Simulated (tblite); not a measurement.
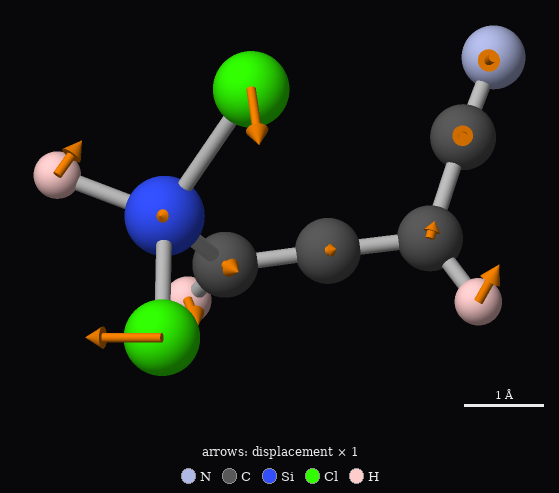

This is a relaxation of C4H3Cl2NSi. The starting structure is drawn; orange arrows show the displacements, at their true length. The two geometries are superimposed by the best rigid fit.

Style: ball-and-stick. Shown from a free direction.

The calculation used GFN2-xTB geometry optimisation, gas phase in tblite. 

Which element moves most?

Answer. Chlorine: up to 1.04 Å, against 0.60 Å for nitrogen.

Describe the change and its energy.

Answer. After 109 geometry steps the energy has fallen by 0.361 eV. A Cl atom moves most after the best rigid fit: 1.04 Å. By element the largest moves are Cl 1.04 Å, N 0.60 Å, H 0.56 Å, C 0.35 Å, Si 0.14 Å. Among the contacts that change: Cl–Si 2.109 → 2.012 Å, C–Si 1.827 → 1.895 Å, Cl–Si 2.083 → 2.016 Å, C–H 1.047 → 1.082 Å. Bond angles that change, for instance: C–C–H 127.8° → 116.2°, Si–C–H 127.8° → 117.0°, C–C–Si 115.0° → 123.6°. Among other motions, groups turn about C–Si by about 40°.

Timing: the GFN2-xTB geometry optimisation behind this (11 atoms in its input) took 1.5 s (wall time) on one thread of Arm Neoverse N1, with a peak memory of 0.18 GiB. The host was shared with other jobs, which can slow a run.
